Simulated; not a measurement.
# MoTeS: electron bands

Two layers of MoTeS, a = 3.328 Å in the plane. The bands below were calculated with the PBE functional (a plane-wave cutoff of 420 eV and 6 × 6 × 1 k-points). Dots are the computed points. Zero is the top of the valence band.

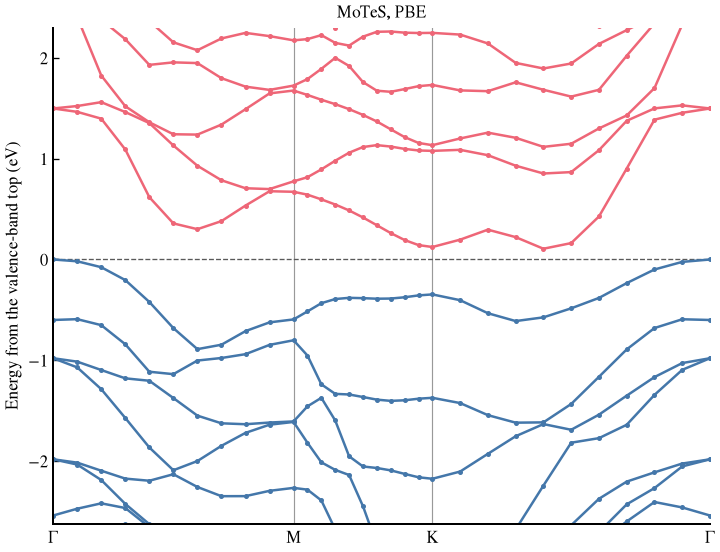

## Questions

1. Where on the path does the valence band peak?
2. Where is the bottom of the conduction band?
3. Is the gap on this path direct, and how large is it?

## Answers

1. At Γ.
2. Between K and Γ (about 40 % of the way from K).
3. Indirect, 0.11 eV; the smallest vertical gap is 0.47 eV.

Spin–orbit coupling is left out.

The run (SCF and bands, PBE, TeMoS, 6 atoms, k-mesh 6×6×1, cutoff 420 eV) took 7 s on 8 threads of Arm Neoverse V1, shared host.
